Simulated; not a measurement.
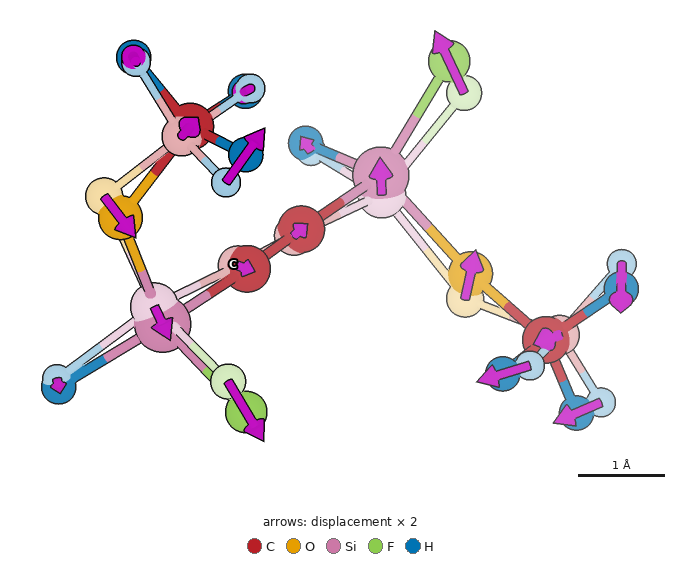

A relaxation of C₄H₈F₂O₂Si₂ (coarse preliminary run). The starting structure is drawn faded, the final one solid; purple arrows show the displacements, 2 times their true length. The two geometries are superimposed by the best rigid fit.

A ball-and-stick model, seen from a free direction.

The start comes from a force field.

Computed with an electronic-structure code, RKS PBE-D4/def2-SVP. (force threshold 0.03 eV/Å; at most 200 steps)

### Describe the change and its energy.

After 7 geometry steps the energy has fallen by 57.4 kJ/mol. The largest force component goes from 3.1 to 0.029 eV/Å. The forces were under the threshold at step 5 (counted from 0), but the run went on from there. The largest moves after the best rigid fit, 0.44 Å, are those of F and H atoms. Largest moves by element: F 0.44 Å, H 0.44 Å, O 0.33 Å, Si 0.24 Å, C 0.23 Å. Near-neighbour distances that change, for instance: F–Si 1.541 → 1.636 Å, C–O 1.358 → 1.423 Å, C–H 1.067 → 1.109 Å, C–H 1.151 → 1.113 Å. Among the angles between lasting bonds that change: C–O–Si 116.0° → 125.8°, Si–O–C 117.5° → 125.9°, H–C–H 100.6° → 108.5°. Among other motions, groups turn about O–Si by about 25°, O–Si by about 20°. The run took about 50 s of wall time on a shared GPU.

Hardware used: one NVIDIA H100 GPU, with 4 threads (processor not recorded). The GPU was shared, and the program was a development build.
